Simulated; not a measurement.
TaNH4Cl2F2: molecular dynamics (part 1 of 3)

- system: TaNH4Cl2F2
- method: RHF/def2-mTZVP

It belongs to a series of runs on one base structure; here: dynamics from the highest image of the converged band. Figures and captions count atoms from 1; the log counts them from 0 in places.

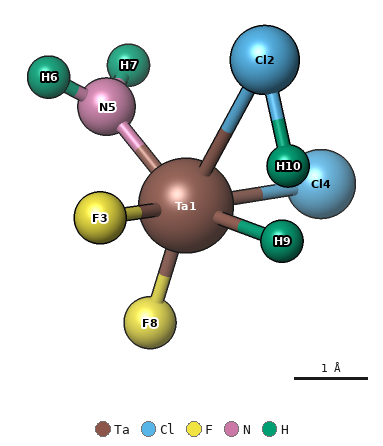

Figure 1. The input geometry (ball-and-stick view, seen at a tilt; atoms are numbered from 1 in the order of the input). Sticks mark near contacts.

Input file
```yaml
crystal:
  periodic: [false, false, false]
  atoms:
    - { symbol: Ta, position_ang: [-0.328387, -0.230967, -0.294438] }
    - { symbol: Cl, position_ang: [2.377058, 0.483583, -0.385552] }
    - { symbol: F, position_ang: [0.076362, -0.549031, 1.492404] }
    - { symbol: Cl, position_ang: [-0.358259, -0.025899, -2.646551] }
    - { symbol: "N", position_ang: [-0.754246, 1.635854, 0.046152] }
    - { symbol: H, position_ang: [-0.583859, 2.067729, 0.93414] }
    - { symbol: H, position_ang: [-0.878768, 2.326503, -0.66733] }
    - { symbol: F, position_ang: [-1.912663, -1.158571, -0.206117] }
    - { symbol: H, position_ang: [0.990415, -1.612294, -0.605858] }
    - { symbol: H, position_ang: [1.803646, -0.886307, -0.544853] }
basis:
  gaussian: { orbitals: def2-mTZVP }
hamiltonian:
  xc: hf
md:
  timestep: 0.5
  n_steps: 200
  ensemble: nve
  temperature: 300.0
  initial_velocities: maxwell_boltzmann
  seed: 10155
```

Run on 4 threads of Arm Neoverse V2, 24 GiB of memory available, shared host.

Run as:
```bash
dft run input.yaml --threads 4 --pin off --max-ram 5120MiB --backend cpu --events-out ev --progress --plain --runs-dir out
```

What the program printed
```
Engine: dft, aarch64-unknown-linux-gnu
Functional definition: HF
  exchange = exact_x
  correlation = 0
1503 factors; integrals over basis functions are off by at most 6.8e-4 eV
mean field evaluation 1: about -33497.8250 eV, gradient 6.3e1 eV
mean field evaluation 2: about -33498.0035 eV, gradient 6.3e1 eV
mean field evaluation 4: about -33505.4745 eV, gradient 3.9e0 eV
mean field evaluation 8: about -33505.5524 eV, gradient 4.1e-1 eV
mean field -33505.55342599 eV, -1231.3063775255 hartree, gradient 2.2e-5 eV, S^2 0.000000; 0 other end points of the search recorded, 0 dependent functions left out
the calculation of the forces begins
reference -33505.55342599 eV, -1231.3063775255 hartree; 38, 38 occupied and 111, 111 virtual orbitals, 1503 factors
md step     0: t =     0.00 fs  T =   300.0 K  F+E_penalty+E_count = -33505.55342599 eV  E_kin = 0.310224 eV  conserved = -33505.24320200 eV  (40 SCF iters)
these checks for a lower state are left out or cut short: starts, cluster_reference, orbital_swaps, neighbouring_geometries, increment
1503 factors; integrals over basis functions are off by at most 6.8e-4 eV
mean field evaluation 16: about -33505.2421 eV, gradient 7.4e0 eV
mean field -33505.54874029 eV, -1231.3062053290 hartree, gradient 1.5e-5 eV, S^2 0.000000; 0 other end points of the search recorded, 0 dependent functions left out
the calculation of the forces begins
reference -33505.54874029 eV, -1231.3062053290 hartree; 38, 38 occupied and 111, 111 virtual orbitals, 1503 factors
md step     1: t =     0.50 fs  T =   295.5 K  F+E_penalty+E_count = -33505.54874029 eV  E_kin = 0.305594 eV  conserved = -33505.24314604 eV  (42 SCF iters)
[... from here on the SCF iterations and repeated set-up lines of each step are left out, up to the last step ...]
md step     2: t =     1.00 fs  T =   283.1 K  F+E_penalty+E_count = -33505.53568866 eV  E_kin = 0.292733 eV  conserved = -33505.24295521 eV  (42 SCF iters)
md step     3: t =     1.50 fs  T =   265.5 K  F+E_penalty+E_count = -33505.51730190 eV  E_kin = 0.274594 eV  conserved = -33505.24270804 eV  (42 SCF iters)
md step     4: t =     2.00 fs  T =   246.5 K  F+E_penalty+E_count = -33505.49745007 eV  E_kin = 0.254937 eV  conserved = -33505.24251346 eV  (42 SCF iters)
md step     5: t =     2.50 fs  T =   228.9 K  F+E_penalty+E_count = -33505.47918451 eV  E_kin = 0.236742 eV  conserved = -33505.24244278 eV  (40 SCF iters)
md step     6: t =     3.00 fs  T =   213.9 K  F+E_penalty+E_count = -33505.46365997 eV  E_kin = 0.221177 eV  conserved = -33505.24248341 eV  (41 SCF iters)
md step     7: t =     3.50 fs  T =   200.9 K  F+E_penalty+E_count = -33505.45030927 eV  E_kin = 0.207752 eV  conserved = -33505.24255691 eV  (43 SCF iters)
md step     8: t =     4.00 fs  T =   189.0 K  F+E_penalty+E_count = -33505.43801546 eV  E_kin = 0.195434 eV  conserved = -33505.24258160 eV  (43 SCF iters)
md step     9: t =     4.50 fs  T =   177.8 K  F+E_penalty+E_count = -33505.42636392 eV  E_kin = 0.183840 eV  conserved = -33505.24252416 eV  (43 SCF iters)
md step    10: t =     5.00 fs  T =   168.1 K  F+E_penalty+E_count = -33505.41618752 eV  E_kin = 0.173780 eV  conserved = -33505.24240798 eV  (43 SCF iters)
md step    11: t =     5.50 fs  T =   161.5 K  F+E_penalty+E_count = -33505.40924187 eV  E_kin = 0.166953 eV  conserved = -33505.24228873 eV  (43 SCF iters)
md step    12: t =     6.00 fs  T =   159.7 K  F+E_penalty+E_count = -33505.40735714 eV  E_kin = 0.165134 eV  conserved = -33505.24222314 eV  (42 SCF iters)
md step    13: t =     6.50 fs  T =   163.7 K  F+E_penalty+E_count = -33505.41154429 eV  E_kin = 0.169297 eV  conserved = -33505.24224778 eV  (41 SCF iters)
md step    14: t =     7.00 fs  T =   173.1 K  F+E_penalty+E_count = -33505.42140400 eV  E_kin = 0.179034 eV  conserved = -33505.24236976 eV  (43 SCF iters)
md step    15: t =     7.50 fs  T =   186.1 K  F+E_penalty+E_count = -33505.43500588 eV  E_kin = 0.192441 eV  conserved = -33505.24256527 eV  (43 SCF iters)
md step    16: t =     8.00 fs  T =   199.7 K  F+E_penalty+E_count = -33505.44927103 eV  E_kin = 0.206488 eV  conserved = -33505.24278298 eV  (42 SCF iters)
md step    17: t =     8.50 fs  T =   210.7 K  F+E_penalty+E_count = -33505.46079328 eV  E_kin = 0.217838 eV  conserved = -33505.24295519 eV  (42 SCF iters)
md step    18: t =     9.00 fs  T =   216.5 K  F+E_penalty+E_count = -33505.46690929 eV  E_kin = 0.223890 eV  conserved = -33505.24301934 eV  (41 SCF iters)
md step    19: t =     9.50 fs  T =   216.3 K  F+E_penalty+E_count = -33505.46666361 eV  E_kin = 0.223715 eV  conserved = -33505.24294871 eV  (66 SCF iters)
md step    20: t =    10.00 fs  T =   211.2 K  F+E_penalty+E_count = -33505.46119374 eV  E_kin = 0.218416 eV  conserved = -33505.24277763 eV  (42 SCF iters)
md step    21: t =    10.50 fs  T =   203.6 K  F+E_penalty+E_count = -33505.45317809 eV  E_kin = 0.210583 eV  conserved = -33505.24259462 eV  (43 SCF iters)
md step    22: t =    11.00 fs  T =   196.3 K  F+E_penalty+E_count = -33505.44547780 eV  E_kin = 0.202984 eV  conserved = -33505.24249330 eV  (42 SCF iters)
md step    23: t =    11.50 fs  T =   190.7 K  F+E_penalty+E_count = -33505.43972217 eV  E_kin = 0.197213 eV  conserved = -33505.24250920 eV  (41 SCF iters)
md step    24: t =    12.00 fs  T =   186.8 K  F+E_penalty+E_count = -33505.43576740 eV  E_kin = 0.193171 eV  conserved = -33505.24259641 eV  (41 SCF iters)
md step    25: t =    12.50 fs  T =   183.5 K  F+E_penalty+E_count = -33505.43237064 eV  E_kin = 0.189705 eV  conserved = -33505.24266544 eV  (42 SCF iters)
md step    26: t =    13.00 fs  T =   179.8 K  F+E_penalty+E_count = -33505.42852860 eV  E_kin = 0.185881 eV  conserved = -33505.24264727 eV  (41 SCF iters)
md step    27: t =    13.50 fs  T =   176.0 K  F+E_penalty+E_count = -33505.42453723 eV  E_kin = 0.182006 eV  conserved = -33505.24253121 eV  (42 SCF iters)
md step    28: t =    14.00 fs  T =   173.9 K  F+E_penalty+E_count = -33505.42218113 eV  E_kin = 0.179821 eV  conserved = -33505.24236052 eV  (42 SCF iters)
md step    29: t =    14.50 fs  T =   175.9 K  F+E_penalty+E_count = -33505.42408712 eV  E_kin = 0.181883 eV  conserved = -33505.24220371 eV  (42 SCF iters)
md step    30: t =    15.00 fs  T =   184.3 K  F+E_penalty+E_count = -33505.43266886 eV  E_kin = 0.190545 eV  conserved = -33505.24212378 eV  (42 SCF iters)
md step    31: t =    15.50 fs  T =   200.2 K  F+E_penalty+E_count = -33505.44913852 eV  E_kin = 0.206981 eV  conserved = -33505.24215793 eV  (41 SCF iters)
md step    32: t =    16.00 fs  T =   223.0 K  F+E_penalty+E_count = -33505.47291962 eV  E_kin = 0.230612 eV  conserved = -33505.24230781 eV  (42 SCF iters)
md step    33: t =    16.50 fs  T =   250.6 K  F+E_penalty+E_count = -33505.50162816 eV  E_kin = 0.259090 eV  conserved = -33505.24253771 eV  (42 SCF iters)
md step    34: t =    17.00 fs  T =   279.3 K  F+E_penalty+E_count = -33505.53164744 eV  E_kin = 0.288866 eV  conserved = -33505.24278189 eV  (42 SCF iters)
md step    35: t =    17.50 fs  T =   305.8 K  F+E_penalty+E_count = -33505.55917483 eV  E_kin = 0.316213 eV  conserved = -33505.24296201 eV  (42 SCF iters)
md step    36: t =    18.00 fs  T =   327.3 K  F+E_penalty+E_count = -33505.58144548 eV  E_kin = 0.338428 eV  conserved = -33505.24301708 eV  (42 SCF iters)
md step    37: t =    18.50 fs  T =   343.0 K  F+E_penalty+E_count = -33505.59766357 eV  E_kin = 0.354727 eV  conserved = -33505.24293632 eV  (42 SCF iters)
md step    38: t =    19.00 fs  T =   354.3 K  F+E_penalty+E_count = -33505.60914451 eV  E_kin = 0.366370 eV  conserved = -33505.24277469 eV  (42 SCF iters)
md step    39: t =    19.50 fs  T =   363.4 K  F+E_penalty+E_count = -33505.61846253 eV  E_kin = 0.375834 eV  conserved = -33505.24262840 eV  (42 SCF iters)
md step    40: t =    20.00 fs  T =   372.7 K  F+E_penalty+E_count = -33505.62799156 eV  E_kin = 0.385415 eV  conserved = -33505.24257639 eV  (42 SCF iters)
md step    41: t =    20.50 fs  T =   383.0 K  F+E_penalty+E_count = -33505.63871156 eV  E_kin = 0.396082 eV  conserved = -33505.24262998 eV  (41 SCF iters)
md step    42: t =    21.00 fs  T =   393.9 K  F+E_penalty+E_count = -33505.65001763 eV  E_kin = 0.407284 eV  conserved = -33505.24273319 eV  (41 SCF iters)
md step    43: t =    21.50 fs  T =   404.0 K  F+E_penalty+E_count = -33505.66053229 eV  E_kin = 0.417722 eV  conserved = -33505.24280994 eV  (41 SCF iters)
md step    44: t =    22.00 fs  T =   412.4 K  F+E_penalty+E_count = -33505.66924042 eV  E_kin = 0.426428 eV  conserved = -33505.24281288 eV  (41 SCF iters)
md step    45: t =    22.50 fs  T =   419.2 K  F+E_penalty+E_count = -33505.67621572 eV  E_kin = 0.433476 eV  conserved = -33505.24273994 eV  (41 SCF iters)
md step    46: t =    23.00 fs  T =   425.5 K  F+E_penalty+E_count = -33505.68266479 eV  E_kin = 0.440044 eV  conserved = -33505.24262117 eV  (41 SCF iters)
md step    47: t =    23.50 fs  T =   433.2 K  F+E_penalty+E_count = -33505.69046771 eV  E_kin = 0.447971 eV  conserved = -33505.24249622 eV  (41 SCF iters)
md step    48: t =    24.00 fs  T =   444.0 K  F+E_penalty+E_count = -33505.70154381 eV  E_kin = 0.459142 eV  conserved = -33505.24240195 eV  (41 SCF iters)
md step    49: t =    24.50 fs  T =   459.2 K  F+E_penalty+E_count = -33505.71725856 eV  E_kin = 0.474889 eV  conserved = -33505.24236924 eV  (41 SCF iters)
md step    50: t =    25.00 fs  T =   479.2 K  F+E_penalty+E_count = -33505.73794432 eV  E_kin = 0.495523 eV  conserved = -33505.24242153 eV  (44 SCF iters)
md step    51: t =    25.50 fs  T =   502.9 K  F+E_penalty+E_count = -33505.76257678 eV  E_kin = 0.520011 eV  conserved = -33505.24256626 eV  (73 SCF iters)
md step    52: t =    26.00 fs  T =   528.0 K  F+E_penalty+E_count = -33505.78873860 eV  E_kin = 0.545959 eV  conserved = -33505.24277988 eV  (43 SCF iters)
md step    53: t =    26.50 fs  T =   551.3 K  F+E_penalty+E_count = -33505.81306090 eV  E_kin = 0.570058 eV  conserved = -33505.24300340 eV  (42 SCF iters)
md step    54: t =    27.00 fs  T =   569.6 K  F+E_penalty+E_count = -33505.83216508 eV  E_kin = 0.589001 eV  conserved = -33505.24316429 eV  (42 SCF iters)
md step    55: t =    27.50 fs  T =   580.7 K  F+E_penalty+E_count = -33505.84374581 eV  E_kin = 0.600526 eV  conserved = -33505.24322022 eV  (42 SCF iters)
md step    56: t =    28.00 fs  T =   584.1 K  F+E_penalty+E_count = -33505.84716141 eV  E_kin = 0.603973 eV  conserved = -33505.24318855 eV  (43 SCF iters)
md step    57: t =    28.50 fs  T =   580.2 K  F+E_penalty+E_count = -33505.84313043 eV  E_kin = 0.600001 eV  conserved = -33505.24312929 eV  (42 SCF iters)
md step    58: t =    29.00 fs  T =   570.3 K  F+E_penalty+E_count = -33505.83281660 eV  E_kin = 0.589727 eV  conserved = -33505.24309004 eV  (43 SCF iters)
md step    59: t =    29.50 fs  T =   555.1 K  F+E_penalty+E_count = -33505.81710552 eV  E_kin = 0.574040 eV  conserved = -33505.24306588 eV  (42 SCF iters)
md step    60: t =    30.00 fs  T =   535.4 K  F+E_penalty+E_count = -33505.79665317 eV  E_kin = 0.553641 eV  conserved = -33505.24301198 eV  (42 SCF iters)
md step    61: t =    30.50 fs  T =   512.2 K  F+E_penalty+E_count = -33505.77253277 eV  E_kin = 0.529643 eV  conserved = -33505.24288972 eV  (41 SCF iters)
md step    62: t =    31.00 fs  T =   487.5 K  F+E_penalty+E_count = -33505.74680139 eV  E_kin = 0.504099 eV  conserved = -33505.24270246 eV  (41 SCF iters)
md step    63: t =    31.50 fs  T =   464.1 K  F+E_penalty+E_count = -33505.72245173 eV  E_kin = 0.479957 eV  conserved = -33505.24249498 eV  (44 SCF iters)
md step    64: t =    32.00 fs  T =   445.2 K  F+E_penalty+E_count = -33505.70272535 eV  E_kin = 0.460395 eV  conserved = -33505.24233033 eV  (45 SCF iters)
md step    65: t =    32.50 fs  T =   433.1 K  F+E_penalty+E_count = -33505.69013296 eV  E_kin = 0.447870 eV  conserved = -33505.24226281 eV  (45 SCF iters)
md step    66: t =    33.00 fs  T =   428.7 K  F+E_penalty+E_count = -33505.68560269 eV  E_kin = 0.443284 eV  conserved = -33505.24231882 eV  (44 SCF iters)
md step    67: t =    33.50 fs  T =   430.9 K  F+E_penalty+E_count = -33505.68806714 eV  E_kin = 0.445580 eV  conserved = -33505.24248749 eV  (44 SCF iters)
md step    68: t =    34.00 fs  T =   437.0 K  F+E_penalty+E_count = -33505.69464964 eV  E_kin = 0.451930 eV  conserved = -33505.24271940 eV  (45 SCF iters)
md step    69: t =    34.50 fs  T =   443.4 K  F+E_penalty+E_count = -33505.70146903 eV  E_kin = 0.458534 eV  conserved = -33505.24293469 eV  (45 SCF iters)
md step    70: t =    35.00 fs  T =   446.6 K  F+E_penalty+E_count = -33505.70491376 eV  E_kin = 0.461867 eV  conserved = -33505.24304654 eV  (45 SCF iters)
md step    71: t =    35.50 fs  T =   444.8 K  F+E_penalty+E_count = -33505.70300497 eV  E_kin = 0.460006 eV  conserved = -33505.24299885 eV  (45 SCF iters)
md step    72: t =    36.00 fs  T =   438.5 K  F+E_penalty+E_count = -33505.69625399 eV  E_kin = 0.453447 eV  conserved = -33505.24280685 eV  (45 SCF iters)
md step    73: t =    36.50 fs  T =   430.2 K  F+E_penalty+E_count = -33505.68741558 eV  E_kin = 0.444846 eV  conserved = -33505.24256961 eV  (45 SCF iters)
md step    74: t =    37.00 fs  T =   423.1 K  F+E_penalty+E_count = -33505.67997792 eV  E_kin = 0.437550 eV  conserved = -33505.24242797 eV  (45 SCF iters)
md step    75: t =    37.50 fs  T =   419.3 K  F+E_penalty+E_count = -33505.67604199 eV  E_kin = 0.433562 eV  conserved = -33505.24247964 eV  (44 SCF iters)
md step    76: t =    38.00 fs  T =   417.9 K  F+E_penalty+E_count = -33505.67485850 eV  E_kin = 0.432149 eV  conserved = -33505.24270955 eV  (43 SCF iters)
md step    77: t =    38.50 fs  T =   415.9 K  F+E_penalty+E_count = -33505.67303811 eV  E_kin = 0.430042 eV  conserved = -33505.24299583 eV  (43 SCF iters)
md step    78: t =    39.00 fs  T =   409.2 K  F+E_penalty+E_count = -33505.66635247 eV  E_kin = 0.423165 eV  conserved = -33505.24318714 eV  (43 SCF iters)
md step    79: t =    39.50 fs  T =   395.3 K  F+E_penalty+E_count = -33505.65200591 eV  E_kin = 0.408819 eV  conserved = -33505.24318698 eV  (44 SCF iters)
md step    80: t =    40.00 fs  T =   374.4 K  F+E_penalty+E_count = -33505.63011791 eV  E_kin = 0.387127 eV  conserved = -33505.24299073 eV  (44 SCF iters)
md step    81: t =    40.50 fs  T =   349.3 K  F+E_penalty+E_count = -33505.60382487 eV  E_kin = 0.361155 eV  conserved = -33505.24267019 eV  (44 SCF iters)
md step    82: t =    41.00 fs  T =   324.8 K  F+E_penalty+E_count = -33505.57819613 eV  E_kin = 0.335864 eV  conserved = -33505.24233244 eV  (44 SCF iters)
md step    83: t =    41.50 fs  T =   306.1 K  F+E_penalty+E_count = -33505.55857283 eV  E_kin = 0.316492 eV  conserved = -33505.24208039 eV  (44 SCF iters)
md step    84: t =    42.00 fs  T =   296.9 K  F+E_penalty+E_count = -33505.54895274 eV  E_kin = 0.306968 eV  conserved = -33505.24198429 eV  (44 SCF iters)
md step    85: t =    42.50 fs  T =   298.6 K  F+E_penalty+E_count = -33505.55087658 eV  E_kin = 0.308810 eV  conserved = -33505.24206689 eV  (75 SCF iters)
md step    86: t =    43.00 fs  T =   310.2 K  F+E_penalty+E_count = -33505.56306639 eV  E_kin = 0.320767 eV  conserved = -33505.24229983 eV  (45 SCF iters)
md step    87: t =    43.50 fs  T =   328.1 K  F+E_penalty+E_count = -33505.58188060 eV  E_kin = 0.339270 eV  conserved = -33505.24261080 eV  (44 SCF iters)
md step    88: t =    44.00 fs  T =   347.7 K  F+E_penalty+E_count = -33505.60246172 eV  E_kin = 0.359558 eV  conserved = -33505.24290373 eV  (44 SCF iters)
md step    89: t =    44.50 fs  T =   364.7 K  F+E_penalty+E_count = -33505.62024149 eV  E_kin = 0.377150 eV  conserved = -33505.24309199 eV  (44 SCF iters)
md step    90: t =    45.00 fs  T =   376.3 K  F+E_penalty+E_count = -33505.63228082 eV  E_kin = 0.389147 eV  conserved = -33505.24313423 eV  (44 SCF iters)
md step    91: t =    45.50 fs  T =   381.8 K  F+E_penalty+E_count = -33505.63790283 eV  E_kin = 0.394851 eV  conserved = -33505.24305152 eV  (44 SCF iters)
md step    92: t =    46.00 fs  T =   382.4 K  F+E_penalty+E_count = -33505.63837122 eV  E_kin = 0.395462 eV  conserved = -33505.24290915 eV  (43 SCF iters)
md step    93: t =    46.50 fs  T =   380.2 K  F+E_penalty+E_count = -33505.63589490 eV  E_kin = 0.393121 eV  conserved = -33505.24277354 eV  (43 SCF iters)
md step    94: t =    47.00 fs  T =   377.1 K  F+E_penalty+E_count = -33505.63260397 eV  E_kin = 0.389925 eV  conserved = -33505.24267903 eV  (44 SCF iters)
md step    95: t =    47.50 fs  T =   374.6 K  F+E_penalty+E_count = -33505.62999407 eV  E_kin = 0.387366 eV  conserved = -33505.24262857 eV  (42 SCF iters)
md step    96: t =    48.00 fs  T =   373.5 K  F+E_penalty+E_count = -33505.62885248 eV  E_kin = 0.386239 eV  conserved = -33505.24261312 eV  (44 SCF iters)
md step    97: t =    48.50 fs  T =   374.0 K  F+E_penalty+E_count = -33505.62940215 eV  E_kin = 0.386782 eV  conserved = -33505.24262046 eV  (43 SCF iters)
md step    98: t =    49.00 fs  T =   376.1 K  F+E_penalty+E_count = -33505.63151255 eV  E_kin = 0.388880 eV  conserved = -33505.24263286 eV  (43 SCF iters)
md step    99: t =    49.50 fs  T =   379.4 K  F+E_penalty+E_count = -33505.63498070 eV  E_kin = 0.392351 eV  conserved = -33505.24263003 eV  (43 SCF iters)
md step   100: t =    50.00 fs  T =   384.1 K  F+E_penalty+E_count = -33505.63982811 eV  E_kin = 0.397226 eV  conserved = -33505.24260200 eV  (43 SCF iters)
md step   101: t =    50.50 fs  T =   390.6 K  F+E_penalty+E_count = -33505.64643577 eV  E_kin = 0.403877 eV  conserved = -33505.24255905 eV  (44 SCF iters)
md step   102: t =    51.00 fs  T =   399.3 K  F+E_penalty+E_count = -33505.65538686 eV  E_kin = 0.412860 eV  conserved = -33505.24252652 eV  (44 SCF iters)
md step   103: t =    51.50 fs  T =   410.6 K  F+E_penalty+E_count = -33505.66709635 eV  E_kin = 0.424569 eV  conserved = -33505.24252760 eV  (43 SCF iters)
md step   104: t =    52.00 fs  T =   424.5 K  F+E_penalty+E_count = -33505.68148362 eV  E_kin = 0.438918 eV  conserved = -33505.24256556 eV  (43 SCF iters)
md step   105: t =    52.50 fs  T =   440.3 K  F+E_penalty+E_count = -33505.69794694 eV  E_kin = 0.455329 eV  conserved = -33505.24261782 eV  (44 SCF iters)
md step   106: t =    53.00 fs  T =   457.5 K  F+E_penalty+E_count = -33505.71571423 eV  E_kin = 0.473065 eV  conserved = -33505.24264970 eV  (44 SCF iters)
```

Run time: the run behind this (10 atoms in its input) took 7.2 min of wall time on 4 threads of Arm Neoverse V2. The machine was shared, so the time is rough. The program was a development build.
